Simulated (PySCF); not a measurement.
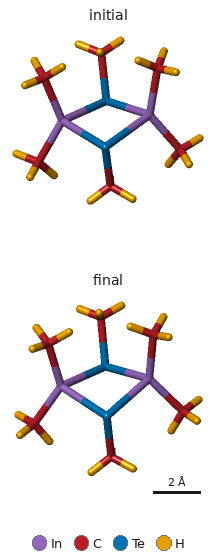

The structure of C$_{6}$H$_{18}$In$_{2}$Te$_{2}$ before (top) and after (bottom) a relaxation, at one scale.

The picture is a stick view, seen face on.

The start comes from GFN2-xTB. Its atoms were then displaced at random by about 0.03 Å.

Method: PBE0-D3(BJ)/def2-SVP geometry optimisation, gas phase in PySCF 2.14.0, density-fitted response routines. 

**Summarise the run.**

The largest move after the best rigid fit is that of an H atom, 0.53 Å. Largest moves by element: H 0.53 Å, Te 0.28 Å, C 0.27 Å, In 0.08 Å. Among the contacts that change: C–H 1.186 → 1.100 Å, C–In 2.248 → 2.167 Å, C–H 1.027 → 1.100 Å, In–Te 2.974 → 2.911 Å. Among the angles between lasting bonds that change: In–Te–C 84.7° → 94.2°, In–Te–C 86.4° → 94.3°, H–C–H 101.4° → 108.6°. Among other motions, torsion angles change about C–In by about 20°. Over 17 geometry steps the energy falls by 0.785 eV. Cost: 25 min on 2 threads of Intel(R) Xeon(R) Platinum 8259CL CPU @ 2.50GHz, on a shared host.
